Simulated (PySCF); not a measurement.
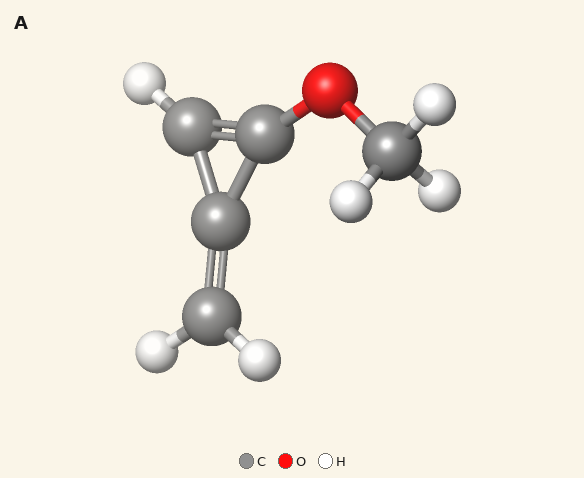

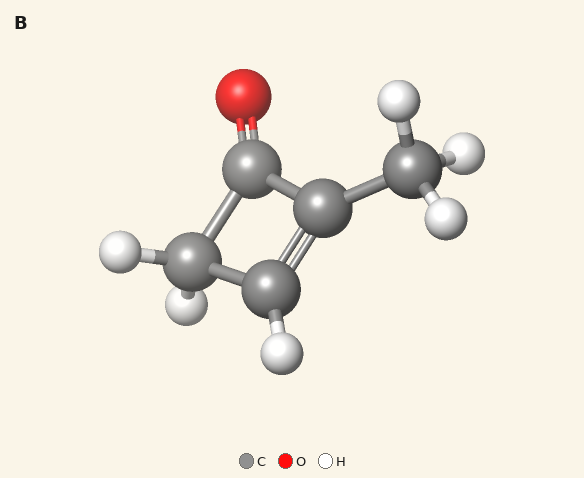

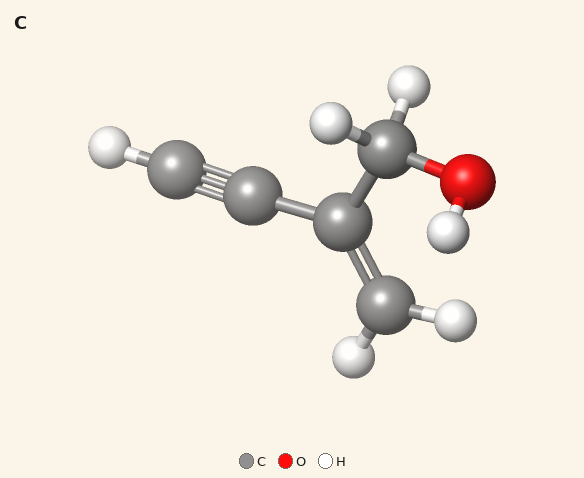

3 stationary structures of one formula. Geometries: PBE0-D3(BJ)/def2-SVP. Electronic energies: PBE0-D3(BJ)/def2-SVP (PySCF 2.14.0), without zero-point energy. No frequency run is at hand to confirm each as a minimum. Each is one conformer, not always the lowest.

### Are they conformers, stereoisomers or constitutional isomers?

They are constitutional isomers of C5H6O: A `C=C1C=C1OC`, B `CC1=CCC1=O`, C `C#CC(=C)CO`.

### Which is lowest in energy, and by how much?

B is lowest; C lies 159.0 kJ/mol above it, A lies 226.0 kJ/mol above it.

Time and hardware: 3 timed runs behind this (PBE0-D3(BJ)/def2-SVP geometry optimisation; inputs of 12 atoms) needed 21 to 29 s of wall time each, on one thread (processor not recorded).
